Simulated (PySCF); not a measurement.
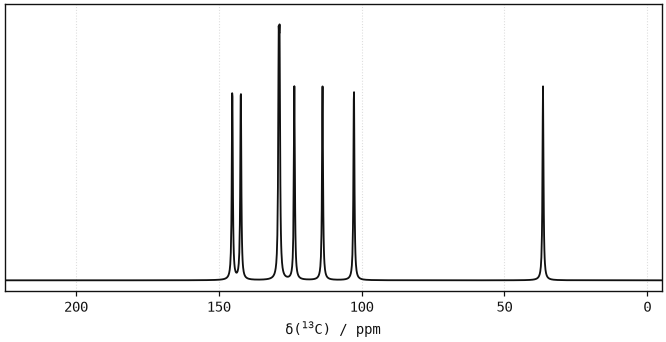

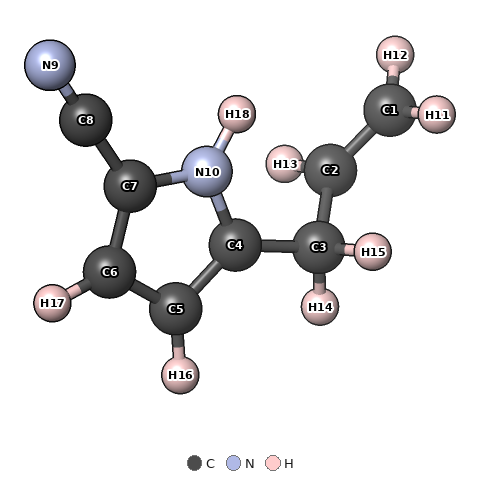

Spectrum and numbered structure of C₈H₈N₂, SMILES C=CCc1ccc(C#N)[nH]1. GIAO shifts, PBE0/pcSseg-1 (IEF-PCM tetrahydrofuran), PySCF 2.14.0, at a PBE0-D3(BJ)/def2-SVP geometry (no frequency check), against TMS for ¹³C computed at the same level. fully decoupled, line heights follow the number of nuclei, widths are arbitrary (no quadrupolar broadening); values of one conformer, averaged over nuclei that symmetry, rotation about single bonds or inversion at nitrogen exchange, these motions taken as fast; other conformers aren't averaged in.

### Which atoms give which ¹³C line?

| δ (ppm) | nuclei | atoms |
| --- | --- | --- |
| 145.3 | 1 | C2 |
| 142.3 | 1 | C4 |
| 129.0 | 1 | C6 |
| 128.7 | 1 | C1 |
| 123.6 | 1 | C8 |
| 113.7 | 1 | C5 |
| 102.7 | 1 | C7 |
| 36.5 | 1 | C3 |

The order of signals that lie close, as those under 2 ppm apart, is within the error of the method.

Time and hardware: the PBE0/pcSseg-1 NMR shielding run behind this (18 atoms in its input) took 25 s on one thread of AMD EPYC 9R14, with a peak memory of 1.1 GiB. The host was shared with other jobs.
